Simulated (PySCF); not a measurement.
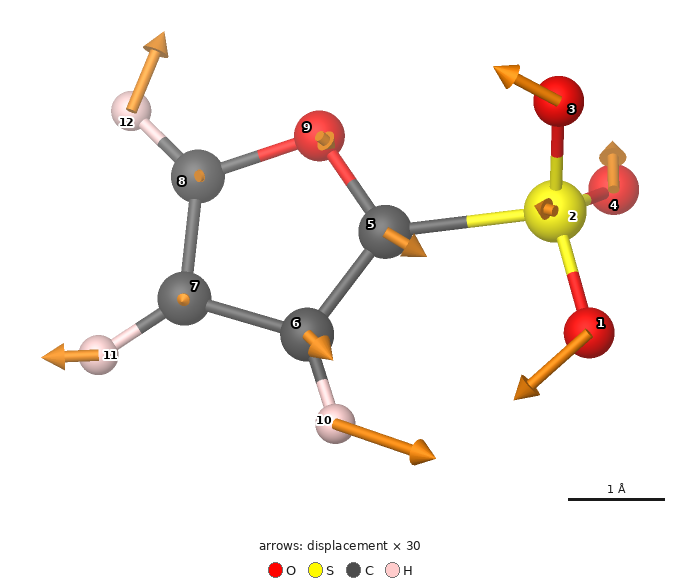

This is a relaxation of C4H3O4S (charge −1). The starting structure is drawn; orange arrows show the displacements, magnified 30 times. The two geometries are superimposed by the best rigid fit.

Style: ball-and-stick. Shown at a tilt.

The start comes from GFN2-xTB.

Computed with PySCF, PBE0-D3(BJ)/def2-SVP geometry optimisation, gas phase. 

Question: What did the optimiser do to the structure, and how much energy did it gain?

Answer: H10 moves most after the best rigid fit: 0.044 Å. Largest moves by element: H 0.044 Å, O 0.036 Å, C 0.017 Å, S 0.009 Å. Among the contacts that change: S2–C5 1.824 → 1.803 Å, O1–S2 1.458 → 1.475 Å, C6–H10 1.070 → 1.086 Å, S2–O3 1.457 → 1.473 Å. Over 5 geometry steps the energy falls by 1.30 kcal/mol. Largest force component: 1.1 eV/Å at the start, 0.013 eV/Å at the end. The run took about 60 core-seconds on a shared host.

Limits of the set-up: the basis has no diffuse functions, which an anion needs.
